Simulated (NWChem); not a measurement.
# CHNO (isocyanic acid): B3LYP/jorge-TZP

What is the electronic atomisation energy of CHNO (isocyanic acid) at B3LYP/jorge-TZP? 

The results are computed with NWChem 7.3.0.

## 1. Starting point

CHNO has 4 atoms, charge 0, and is taken as a singlet. SMILES: `N=C=O`. The coordinates come from a PBE0-D4/def2-TZVP relaxation.

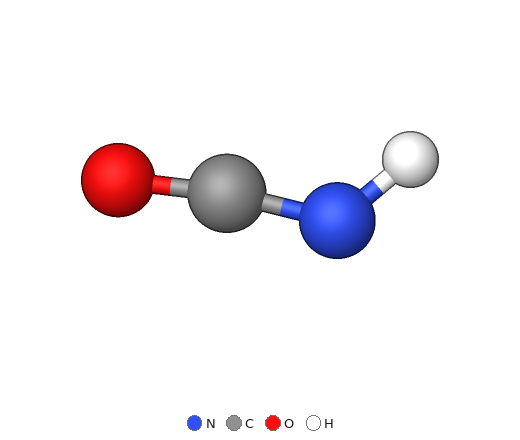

The structure, seen from a chosen angle (nitrogen blue, carbon grey, oxygen red, hydrogen white).

## 2. A single-point energy at B3LYP/jorge-TZP (run 1)

Input file geom.xyz:

```xyz
4

N      0.505000    -0.390800    -0.422600
C     -0.462300     0.160800     0.046400
O     -1.461800     0.645200     0.383400
H      1.419000    -0.415200    -0.007200
```

Input file geom.nw:

```
start geom
memory 2200 mb

geometry noautosym nocenter noautoz
   load format xyz geom.xyz
end

basis spherical bse
   * library jorge-TZP
end

dft
   xc b3lyp
   grid fine
   convergence energy 1e-08
   iterations 100
   mulliken
   noprint "final vectors analysis"
end

task dft
```

Started as:

```bash
nwchem geom.nw > geom.out
```

What it wrote, cut to the lines that bear on the results:

```text
[...]
          Wavefunction type:  closed shell.
          No. of atoms     :     4
          No. of electrons :    22
[...]
          Charge           :     0
          Spin multiplicity:     1
[...]
          AO basis - number of functions:   107
[...]
              XC Information
              --------------
                         B3LYP Method XC Potential
                     Hartree-Fock (Exact) Exchange  0.200
                        Slater Exchange Functional  0.800 local
                    Becke 1988 Exchange Functional  0.720 non-local
              Lee-Yang-Parr Correlation Functional  0.810
                  VWN I RPA Correlation Functional  0.190 local
[...]
 d= 0,ls=0.0,diis     1   -168.6613029924 -2.28D+02  7.59D-03  1.12D+00     2.5
[...]
 d= 0,ls=0.0,diis    11   -168.7533416327 -4.86D-10  1.24D-07  4.00D-10    23.8
         Total DFT energy =     -168.753341632745
      One electron energy =     -346.741757992764
           Coulomb energy =      139.787193817592
    Exchange-Corr. energy =      -21.279375835287
 Nuclear repulsion energy =       59.480598377715
[...]
      Total Density - Mulliken Population Analysis
     ---------------------------------------------
    Atom       Charge   Shell Charges
 -----------   ------   -------------------------------------------------------
    1 N    7     7.26   0.56  1.39  0.11  0.82  0.60  1.58  1.38  0.80  0.01  0.02  0.00
    2 C    6     5.74   0.55  1.40  0.01  0.78  0.20  1.29  0.97  0.28  0.05  0.19  0.03
    3 O    8     8.18   0.58  1.38  0.17  0.92  0.70  1.89  1.69  0.82  0.00  0.02  0.00
    4 H    1     0.81   0.25  0.42  0.06  0.04  0.03  0.01
[...]
```

It took 25 s on 1 thread of Intel Xeon Platinum 8259CL at 2.50GHz (Skylake/Cascade Lake), shared host; peak memory 0.12 GiB.

## 3. The C atom at the same level (run 2)

Input file struct.nw:

```
START struct
memory stack 880 mb heap 220 mb global 1100 mb

GEOMETRY units au noautosym nocenter noautoz
   C      0.00000000     0.00000000     0.00000000
END

BASIS spherical bse
   * library jorge-TZP
END

DFT
   xc b3lyp
   mult 3
   grid fine
   convergence energy 1e-08
   maxiter 100
   mulliken
   print low
END

TASK dft energy
```

Started as:

```bash
nwchem struct.nw > struct.out
```

What it wrote, cut to the lines that bear on the results:

```text
[...]
 d= 0,ls=0.0,diis     1    -37.8153545998 -3.78D+01  1.23D-02  1.02D-01     0.3
[...]
 d= 0,ls=0.0,diis     7    -37.8580370631 -2.84D-11  1.45D-08  3.01D-14     1.0
[...]
         Total DFT energy =      -37.858037063091
      One electron energy =      -50.482792922069
           Coulomb energy =       17.859402054209
    Exchange-Corr. energy =       -5.234646195231
 Nuclear repulsion energy =        0.000000000000
[...]
      Total Density - Mulliken Population Analysis
     ---------------------------------------------
    Atom       Charge   Shell Charges
 -----------   ------   -------------------------------------------------------
    1 C    6     6.00   0.56  1.39  0.01  0.97  1.07  0.81  0.71  0.49  0.00  0.00  0.00
     --------------------------------------------
      Spin Density - Mulliken Population Analysis
     --------------------------------------------
    Atom       Charge   Shell Charges
 -----------   ------   -------------------------------------------------------
    1 C    6     2.00  -0.00 -0.00 -0.01  0.07 -0.06  0.81  0.71  0.49 -0.00 -0.00  0.00
[...]
      <S2> =      2.0030 (Exact =     2.0000)
[...]
```

Wall time 1.6 s (1 thread of Intel Xeon Platinum 8259CL at 2.50GHz (Skylake/Cascade Lake), shared host); peak memory 0.1 GiB.

Runs 3 to 4 aren't shown in full; the table further down has their settings and results.

## 4. The O atom at the same level (run 5)

Input file calc.nw:

```
start calc
title "O energy"
memory stack 880 mb heap 220 mb global 1100 mb
geometry noautosym nocenter noautoz
O        0.000000       0.000000       0.000000
end
basis "ao basis" spherical bse
* library jorge-TZP
end
dft
xc b3lyp
mult 3
grid fine
convergence energy 1e-08
iterations 100
mulliken
print low
end
task dft
```

Run the same way, it converges to -75.09331 Eh (log not shown).

## 5. All runs side by side

```tsv
run	level	partner	energy (Eh)	wall time
1	B3LYP/jorge-TZP	base	-168.753342	25 s
2	UB3LYP/jorge-TZP	atoms	-37.858037	1.6 s
3	UB3LYP/jorge-TZP	atoms	-0.501987	0.72 s
4	UB3LYP/jorge-TZP	atoms	-54.601559	1.2 s
5	UB3LYP/jorge-TZP	atoms	-75.093313	1.4 s
```

## 6. Summary of results

Level: B3LYP/jorge-TZP.

| quantity | value |
| --- | --- |
| O atom: total energy | -75.09331 Eh |
| O atom: ⟨S²⟩ | 2.003 |
| electronic atomisation energy | 19.006 eV |

**Reading.** Taking the molecule apart into free atoms costs 19.01 eV (1834 kJ/mol), before zero-point energy and without spin-orbit coupling. All runs together took 30 s, the longest 25 s.
